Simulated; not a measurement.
System: Zr₃TiO₈, space group Pmm2 (No. 25) (cell built by us, not taken from a database).

Structure:
```
CELL_PARAMETERS angstrom
3.54888 0.00000 0.00000
0.00000 7.10036 0.00000
0.00000 0.00000 5.24341
ATOMIC_POSITIONS crystal
Zr 0.50000 0.24989 0.49961
Ti 0.00000 0.00000 0.00822
O 0.50000 0.00000 0.32674
O 0.00000 0.23764 0.17942
O 0.00000 0.24918 0.69105
O 0.50000 0.00000 0.84530
Zr 0.50000 0.75011 0.49961
Zr 0.00000 0.50000 0.99178
O 0.50000 0.50000 0.29242
O 0.00000 0.76236 0.17942
O 0.00000 0.75082 0.69105
O 0.50000 0.50000 0.79540
```

Computed with an electronic-structure code: Born effective charges by linear response at the zone centre, in units of the proton charge, Cartesian axes of the given cell; DFT, r2SCAN, plane waves, PAW. Level: r2SCAN, no spin polarisation.

periodic directions 3; potentials PAW; wave cutoff 500 eV; k mesh 6×4×4.

Describe the result: the mean Born effective charge of each atom. The cases: Zr 1; Ti; O 1; O 2; O 3; O 4; Zr 2; Zr 3; O 5; O 6; O 7; O 8.

The largest in size is that of Zr 3, 5.65 e, and the charges add up to 0.00 e. O 4 is the most anisotropic: its diagonal components run from −4.65 to −1.57 e.

```tsv
atom	mean Born effective charge (e)	Born charge xx (e)	Born charge zz (e)
Zr 1	5.44	5.674	4.915
Ti	5.53	6.680	4.040
O 1	-2.74	-1.926	-2.341
O 2	-2.73	-1.868	-2.220
O 3	-2.76	-3.862	-2.405
O 4	-2.77	-4.646	-2.096
Zr 2	5.44	5.674	4.915
Zr 3	5.65	5.839	4.669
O 5	-2.80	-2.089	-2.493
O 6	-2.73	-1.868	-2.220
O 7	-2.76	-3.862	-2.405
O 8	-2.76	-3.744	-2.360
```

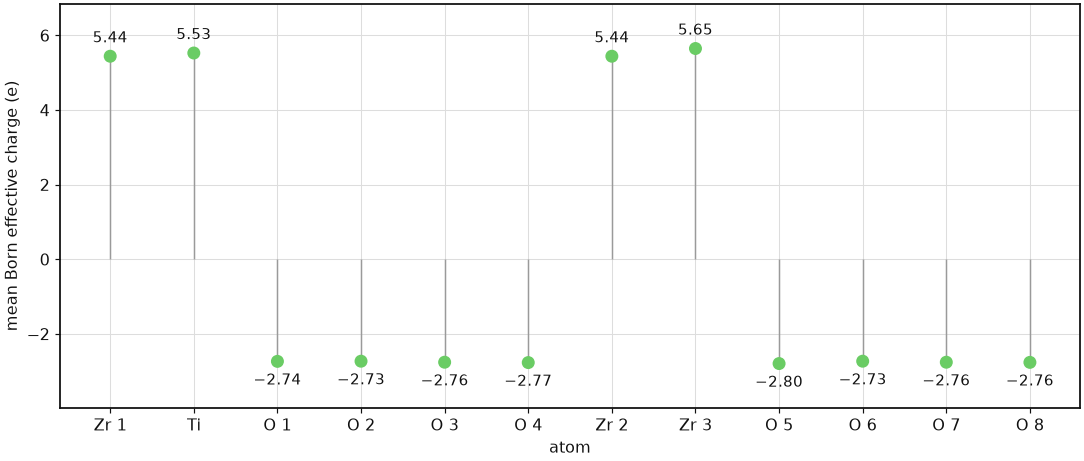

Limits of the calculation: empty bands loosely converged; reference bands not vouched for.

Run time: the run behind this (12 atoms in its input) took 61 s on one NVIDIA H100 GPU, with 2 threads of AMD EPYC 7R13 (Zen 3). The host was shared, and the program was a development build.
